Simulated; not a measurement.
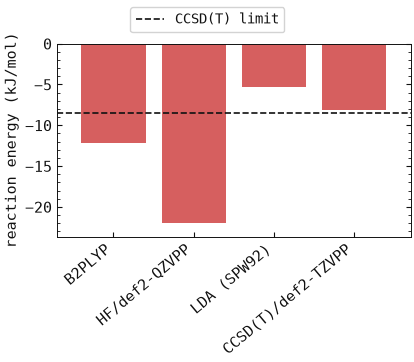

Electronic reaction energy of CH₄OZn (O[CH2][ZnH]) + HF (F) → CH₃FZn (F[CH2][ZnH]) + H₂O (O) (SMILES in brackets) at several levels (functionals in def2-TZVPP unless a basis is named), isolated molecules at PBE0-D4 triple-zeta geometries, minima by their frequencies, no zero-point or thermal terms. The line is frozen-core CCSD(T) at the basis limit (MP2 extrapolated from triple and quadruple zeta, plus CCSD(T) less MP2 in a smaller set). Choice of cores on heavy atoms: Zn/Cu 3s3p. B2PLYP holds a correlation term that converges slowly with the basis, so part of the distance to the limit is basis error. No dispersion term is added to B2PLYP. The distance of CCSD(T)/def2-TZVPP to the limit includes basis error.

Which level comes closest to the line (CCSD(T) limit), and which misses most?

Answer. Closest CCSD(T)/def2-TZVPP (−8.1 kJ/mol), against −8.5 kJ/mol; farthest HF/def2-QZVPP (−22.0 kJ/mol).

What do zero-point energy and temperature add?

Answer. Zero-point change −0.1 kJ/mol; at 298.15 K and 1 bar the CCSD(T) limit plus thermal terms gives an enthalpy of reaction of −8.7 and a free energy of −10.9 kJ/mol (harmonic PBE0-D4 modes, ideal gas).

Known limits of this run: no scalar relativity up to krypton.
